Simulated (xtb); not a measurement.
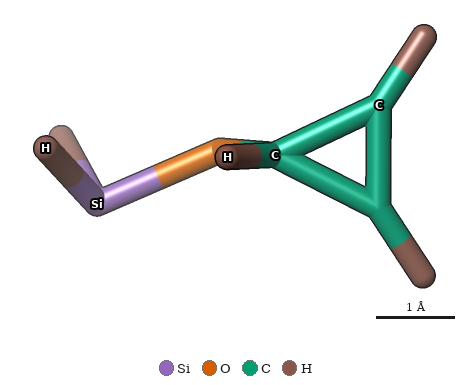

The structure (stick view, seen at a tilt). Bond lengths as drawn: C–C 1.32 to 1.50 Å, C–H 1.07 to 1.10 Å, C–O 1.34 Å, H–Si 1.50 to 1.52 Å and O–Si 1.73 Å.

## C₃H₅OSi (charge −1): frequency calculation (part 1 of 2)

System: C₃H₅OSi, charge −1, SMILES [SiH2-]OC1C=C1.
Method: GFN2-xTB (xtb 6.7.1 later snapshot).

The geometry was optimised with GFN2-xTB.

Input file (struc.xyz)
```
10

Si    -0.14414500    -1.24237200    -1.87277100
O      0.01563300     0.14628400    -0.84870400
C     -0.05375100     0.00881700     0.47930100
C      0.03388900     1.21614300     1.35443200
C      1.09569100     0.43192300     1.35254000
H     -1.47283900    -1.79499100    -1.38777900
H     -0.59369700    -0.46841900    -3.07185900
H     -0.66620000    -0.83968500     0.81766900
H     -0.35122700     2.18545900     1.59336900
H      2.13664700     0.35684200     1.58380100
```

File xcontrol
```
$hess
   sccacc=10
$end
```

Run as:
```bash
xtb struc.xyz --hess -c -1 --input xcontrol > out.txt
```

What the program printed
```
* xtb version 6.7.1
   ID    Z sym.   atoms
    1   14 Si     1
    2    8 O      2
    3    6 C      3-5
    4    1 H      6-10

           -------------------------------------------------
          |                Calculation Setup                |
           -------------------------------------------------

          program call               : xtb struc.xyz --hess -c -1 --input xcontrol
          coordinate file            : struc.xyz
          omp threads                :                     1

           -------------------------------------------------
          |                 G F N 2 - x T B                 |
           -------------------------------------------------

      * Hamiltonian:
        H0-scaling (s, p, d)           1.850000    2.230000    2.230000
        zeta-weighting                 0.500000
      * Dispersion:
        s8                             2.700000
        a1                             0.520000
        a2                             5.000000
        s9                             5.000000
      * Repulsion:
        kExp                           1.500000    1.000000
        rExp                           1.000000
      * Coulomb:
        alpha                          2.000000
        third order                    shell-resolved
        anisotropic                    true
        a3                             3.000000
        a5                             4.000000
        cn-shift                       1.200000
        cn-exp                         4.000000
        max-rad                        5.000000

          ...................................................
          :                      SETUP                      :
          :.................................................:
          :  # basis functions                  31          :
          :  # atomic orbitals                  30          :
          :  # shells                           16          :
          :  # electrons                        28          :
          :  max. iterations                   250          :
          :  Hamiltonian                  GFN2-xTB          :
          :  restarted?                      false          :
          :  GBSA solvation                  false          :
          :  PC potential                    false          :
          :  electronic temp.          300.0000000     K    :
          :  accuracy                    1.0000000          :
          :  -> integral cutoff          0.2500000E+02      :
          :  -> integral neglect         0.1000000E-07      :
          :  -> SCF convergence          0.1000000E-05 Eh   :
          :  -> wf. convergence          0.1000000E-03 e    :
          :  Broyden damping             0.4000000          :
          :  net charge                         -1          :
          :  unpaired electrons                  0          :
          ...................................................

 iter      E             dE          RMSdq      gap      omega  full diag
   1    -14.9176359 -0.149176E+02  0.104E+01    3.36       0.0  T
   2    -14.9860459 -0.684100E-01  0.690E+00    0.50       1.0  T
   3    -14.9775212  0.852467E-02  0.192E+00    0.27       1.0  T
   4    -14.9704039  0.711732E-02  0.242E+00    1.81       1.0  T
   5    -14.9860552 -0.156514E-01  0.122E+00    0.78       1.0  T
   6    -14.9889062 -0.285098E-02  0.619E-01    0.49       1.0  T
   7    -14.9894387 -0.532462E-03  0.314E-01    0.47       1.0  T
   8    -14.9895016 -0.629255E-04  0.286E-01    0.39       1.0  T
   9    -14.9898273 -0.325690E-03  0.439E-02    0.44       1.0  T
  10    -14.9898328 -0.553793E-05  0.280E-02    0.44       1.1  T
  11    -14.9898318  0.105184E-05  0.200E-02    0.43       1.6  T
  12    -14.9898286  0.313404E-05  0.314E-02    0.44       1.0  T
  13    -14.9898331 -0.441185E-05  0.767E-03    0.43       4.1  T
  14    -14.9898332 -0.178431E-06  0.381E-03    0.43       8.3  T
  15    -14.9898333 -0.663026E-07  0.676E-04    0.43      46.7  T
  16    -14.9898333 -0.210855E-08  0.194E-05    0.43    1633.9  T

   *** convergence criteria satisfied after 16 iterations ***

         #    Occupation            Energy/Eh            Energy/eV
      -------------------------------------------------------------
         1        2.0000           -0.4981174             -13.5545
       ...           ...                  ...                  ...
         8        2.0000           -0.3005498              -8.1784
         9        2.0000           -0.2882413              -7.8434
        10        2.0000           -0.2321730              -6.3177
        11        2.0000           -0.2165891              -5.8937
        12        2.0000           -0.1959906              -5.3332
        13        2.0000           -0.1862177              -5.0672
        14        1.9996           -0.0712633              -1.9392 (HOMO)
        15        0.0004           -0.0552882              -1.5045 (LUMO)
        16                          0.0652032               1.7743
        17                          0.0744812               2.0267
        18                          0.1405379               3.8242
        19                          0.1670234               4.5449
       ...                                ...                  ...
        30                          0.9532167              25.9383
      -------------------------------------------------------------
                  HL-Gap            0.0159751 Eh            0.4347 eV
             Fermi-level           -0.0632757 Eh           -1.7218 eV

 SCC (total)                   0 d,  0 h,  0 min,  0.006 sec
 SCC setup                      ...        0 min,  0.000 sec (  1.164%)
 Dispersion                     ...        0 min,  0.000 sec (  0.828%)
 classical contributions        ...        0 min,  0.000 sec (  0.139%)
 integral evaluation            ...        0 min,  0.001 sec ( 11.363%)
 iterations                     ...        0 min,  0.003 sec ( 62.722%)
 molecular gradient             ...        0 min,  0.001 sec ( 22.435%)
 printout                       ...        0 min,  0.000 sec (  1.123%)

         :::::::::::::::::::::::::::::::::::::::::::::::::::::
         ::                     SUMMARY                     ::
         :::::::::::::::::::::::::::::::::::::::::::::::::::::
         :: total energy             -14.818308085083 Eh    ::
         :: gradient norm              0.000074209787 Eh/a0 ::
         :: HOMO-LUMO gap              0.434704712552 eV    ::
         ::.................................................::
         :: SCC energy               -14.989830461096 Eh    ::
         :: -> isotropic ES            0.147371149857 Eh    ::
         :: -> anisotropic ES         -0.011228121113 Eh    ::
         :: -> anisotropic XC         -0.005878780575 Eh    ::
         :: -> dispersion             -0.008142597360 Eh    ::
         :: repulsion energy           0.171522376013 Eh    ::
         :: add. restraining           0.000000000000 Eh    ::
         :: total charge              -1.000000000000 e     ::
         :::::::::::::::::::::::::::::::::::::::::::::::::::::

           -------------------------------------------------
          |                Numerical Hessian                |
           -------------------------------------------------
step length          :   0.00500
SCC accuracy         :  10.00000
Hessian scale factor :   1.00000
frozen atoms in %    :   0.00000    0
RMS gradient         :   0.00008
estimated CPU  time      0.00 min

writing file <hessian>, containing the non-mass-weighted Hessian matrix in atomic units (Eₕ/Bohr²).

 projected vibrational frequencies (cm⁻¹)
eigval :       -0.00    -0.00    -0.00    -0.00     0.00     0.00
eigval :      -77.24    86.48   197.11   341.36   448.75   561.90
eigval :      619.06   623.19   695.29   735.83   770.35   882.86
eigval :      889.21   976.48  1052.39  1073.52  1287.63  1359.89
eigval :     1650.89  1691.76  1863.92  2792.02  3093.24  3110.43
           -------------------------------------------------
          |                Property Printout                |
           -------------------------------------------------

    * Orbital Energies and Occupations

         #    Occupation            Energy/Eh            Energy/eV
      -------------------------------------------------------------
         1        2.0000           -0.4981174             -13.5545
         2        2.0000           -0.4782277             -13.0132
         3        2.0000           -0.4207791             -11.4500
         4        2.0000           -0.3982165             -10.8360
         5        2.0000           -0.3932694             -10.7014
         6        2.0000           -0.3553524              -9.6696
         7        2.0000           -0.3184741              -8.6661
         8        2.0000           -0.3005497              -8.1784
         9        2.0000           -0.2882409              -7.8434
        10        2.0000           -0.2321726              -6.3177
        11        2.0000           -0.2165891              -5.8937
        12        2.0000           -0.1959904              -5.3332
        13        2.0000           -0.1862180              -5.0673
        14        1.9996           -0.0712636              -1.9392 (HOMO)
        15        0.0004           -0.0552877              -1.5045 (LUMO)
        16                          0.0652028               1.7743
        17                          0.0744808               2.0267
        18                          0.1405383               3.8242
        19                          0.1670230               4.5449
        20                          0.2102188               5.7203
        21                          0.2477889               6.7427
        22                          0.2729060               7.4261
        23                          0.2838128               7.7229
        24                          0.4032028              10.9717
        25                          0.4208434              11.4517
       ...                                ...                  ...
        30                          0.9532172              25.9384
      -------------------------------------------------------------
                  HL-Gap            0.0159759 Eh            0.4347 eV
             Fermi-level           -0.0632756 Eh           -1.7218 eV

     #   Z          covCN         q      C6AA      α(0)
     1  14          2.665     0.162   190.830    30.337
     2   8          1.619    -0.508    23.091     6.486
     3   6          3.827     0.170    17.861     6.014
     4   6          2.885    -0.094    30.360     9.033
     5   6          2.884    -0.100    30.514     9.056
     6   1          0.898    -0.283    19.832     6.968
     7   1          0.908    -0.258    16.460     6.347
     8   1          0.923    -0.071     4.642     3.369
     9   1          0.927    -0.010     3.243     2.816
    10   1          0.927    -0.007     3.184     2.790

 Mol. C6AA /au·bohr⁶  :       2260.139965
 Mol. C8AA /au·bohr⁸  :      70867.792051
 Mol. α(0) /au        :         83.216612

Wiberg/Mayer (AO) data.
largest (>0.10) Wiberg bond orders for each atom

 ---------------------------------------------------------------------------
     #   Z sym  total        # sym  WBO       # sym  WBO       # sym  WBO
 ---------------------------------------------------------------------------
     1  14      2.595 --     7      0.866     6      0.853     2      0.738
     2   8      2.042 --     3      1.099     1      0.738
     3   6      3.922 --     2      1.099     8      0.959     4      0.933
                             5      0.918
     4   6      3.927 --     5      1.852     9      0.962     3      0.933
     5   6      3.920 --     4      1.852    10      0.962     3      0.918
     6   1      0.920 --     1      0.853
     7   1      0.933 --     1      0.866
     8   1      0.995 --     3      0.959
     9   1      1.000 --     4      0.962
    10   1      1.000 --     5      0.962
Molecule has no symmetry elements
It seems to be the C1 point group
 ---------------------------------------------------------------------------

Topologies differ in total number of bonds
Writing topology from bond orders to xtbtopo.mol

molecular dipole:
                 x           y           z       tot (Debye)
 q only:        0.855       0.438       1.980
   full:        0.157       1.469       2.556       7.504
molecular quadrupole (traceless):
                xx          xy          yy          xz          yz          zz
 q only:        4.291      -4.715       3.748      -6.081      -4.505      -8.039
  q+dip:       10.499      -2.841       1.519      -1.807     -11.227     -12.017
   full:        7.751      -0.650       0.889      -1.890     -10.272      -8.640
```

Run time: the xtb run behind this (10 atoms in its input) took 0.18 s of wall time on one thread of Arm Neoverse V1. The host was shared with other jobs.
